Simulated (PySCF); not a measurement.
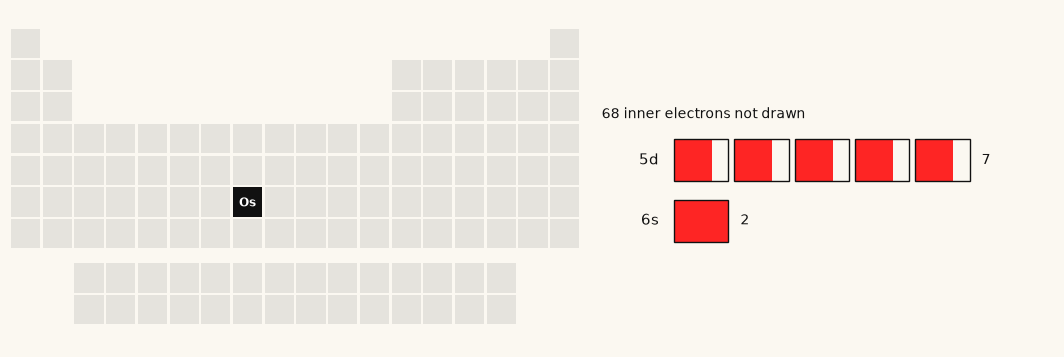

Fig. 1: Left, the place of osmium in the periodic table; right, the outer shells of the nominal configuration: a box for each of the 2l + 1 orbitals, shaded by the share of the shell that is filled, with the electron count at the right.

## Run report: Os⁻, atomic calculation

Os⁻, configuration 1s2 2s2 2p6 3s2 3p6 3d10 4s2 4p6 4d10 4f14 5s2 5p6 5d7 6s2, multiplicity 4. Computed at this level: unrestricted HF, ANO-RCC-VTZP, spin-free X2C-1e, Gaussian nucleus (PySCF).

### Input file
```python
from pyscf import gto, scf, dft, mp, cc
import basis_set_exchange as bse
mol = gto.M(atom="Os 0 0 0", charge=-1, spin=3, symmetry="D2h",
            basis=gto.basis.parse(bse.get_basis("ANO-RCC-VTZP", elements=["Os"], fmt="nwchem")),
            nucmod="G")
mf = scf.UHF(mol).sfx2c1e()
mf.irrep_nelec = {'Ag': (12, 11), 'B1g': (3, 3), 'B2g': (3, 2), 'B3g': (3, 2), 'Au': (1, 1), 'B1u': (6, 6), 'B2u': (6, 6), 'B3u': (6, 6)}
mf.kernel()
```

The script is an equivalent of what the driver set up; the driver started from orbitals of its own, so the log can be shorter than this script's would be, and it computed the properties (radii, ⟨L²⟩, response) afterwards. It held the occupations shell by shell, which the script's counts by irreducible representation don't always enforce.

Hardware: 1 CPU thread, shared host.

### The program's output (extracts)
```
damping factor = 0
level_shift factor = 0
DIIS = <class 'pyscf.scf.diis.CDIIS'>
diis_start_cycle = 1
diis_space = 10
diis_damp = 0
SCF conv_tol = 1e-09
SCF conv_tol_grad = None
number electrons alpha = 40  beta = 37
cycle= 1 E= -17249.3837459833  delta_E= -0.00522  |g|= 0.0283  |ddm|= 0.0467
cycle= 2 E= -17249.3839696385  delta_E= -0.000224  |g|= 0.00704  |ddm|= 0.0108
cycle= 3 E= -17249.383991112  delta_E= -2.15e-05  |g|= 0.00349  |ddm|= 0.00569
cycle= 4 E= -17249.3839936538  delta_E= -2.54e-06  |g|= 0.001  |ddm|= 0.00134
cycle= 5 E= -17249.3839952995  delta_E= -1.65e-06  |g|= 0.000433  |ddm|= 0.00217
cycle= 6 E= -17249.3839955188  delta_E= -2.19e-07  |g|= 7.89e-05  |ddm|= 0.000925
cycle= 7 E= -17249.3839955281  delta_E= -9.29e-09  |g|= 1.88e-05  |ddm|= 0.000194
cycle= 8 E= -17249.3839955293  delta_E= -1.16e-09  |g|= 3.92e-06  |ddm|= 8.7e-05
cycle= 9 E= -17249.3839955294  delta_E= -1.02e-10  |g|= 1.32e-06  |ddm|= 2.38e-05
converged SCF energy = -17249.3839955294  <S^2> = 3.8033795  2S+1 = 4.0266013
```

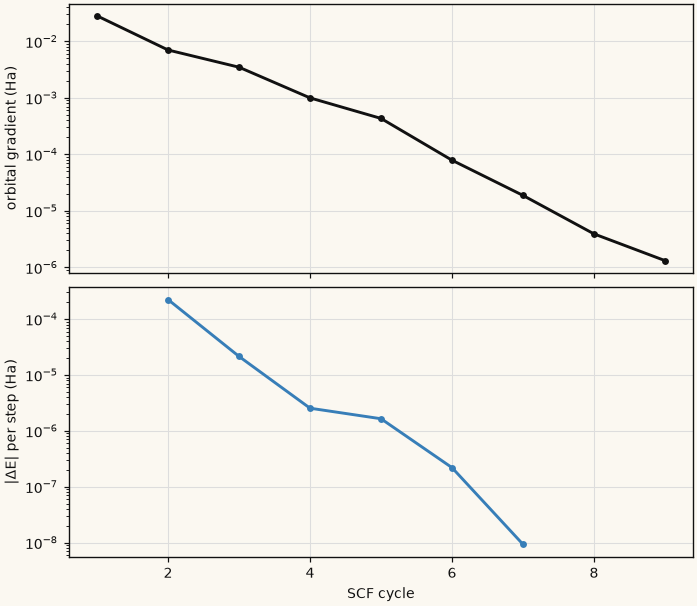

Fig. 2: Convergence: orbital gradient and change of the energy from step to step (the smallest changes aren't drawn) against the SCF cycle. The residual falls at every step. It goes from 0.028 to 1.3×10⁻⁶ in 9 steps.

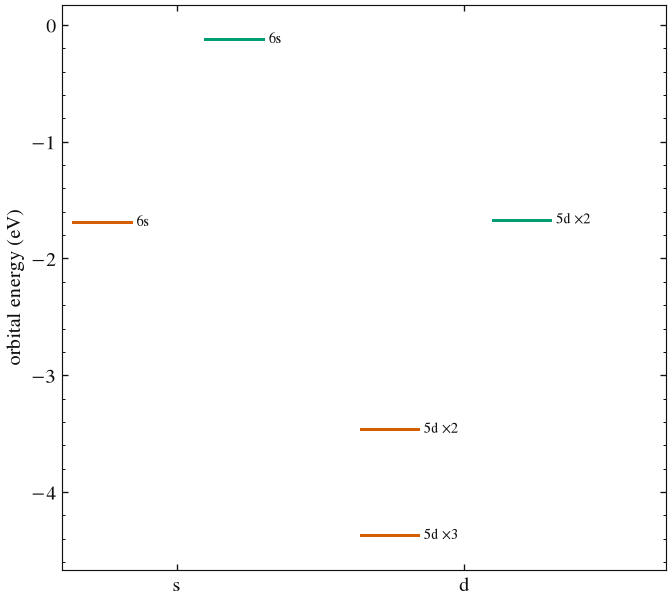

Fig. 3: Orbital energies of the mean field, from the top down to −4.37 eV, by angular momentum, α spin at the left of each column and β at the right; ×n counts the orbitals under one label. The highest filled orbital is 6s β at −0.124 eV, the lowest empty one p α at 8.41 eV.

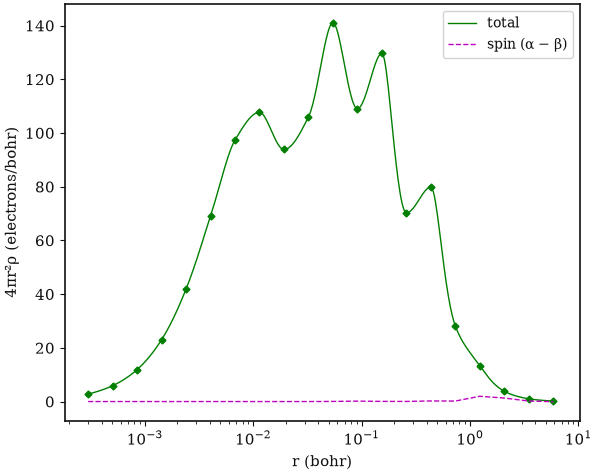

Fig. 4: Spherically averaged radial density 4πr²ρ of the mean field and its spin part; markers are the stored points, which are sparse, and the line is a monotone interpolation between them. The largest stored value is 141 electrons/bohr at r = 0.054 bohr. Root-mean-square radii of the shells: 4d 0.526, 4f 0.611, 5s 1.09, 5p 1.26, 5d 2.07, 6s 4.22 bohr.

### Key numbers

```tsv
quantity	value
outcome	converged
total energy	−17249.3840 hartree
⟨S²⟩	3.803
⟨L²⟩	12.04
SCF iterations	9
CPU time	6.8 s (integrals apart)
```

### Remarks

Radii and densities are those of the two-component orbitals, without the picture-change correction, so the innermost s shells come out slightly too small (about 1 % for 1s near Z = 40, more for heavier atoms).
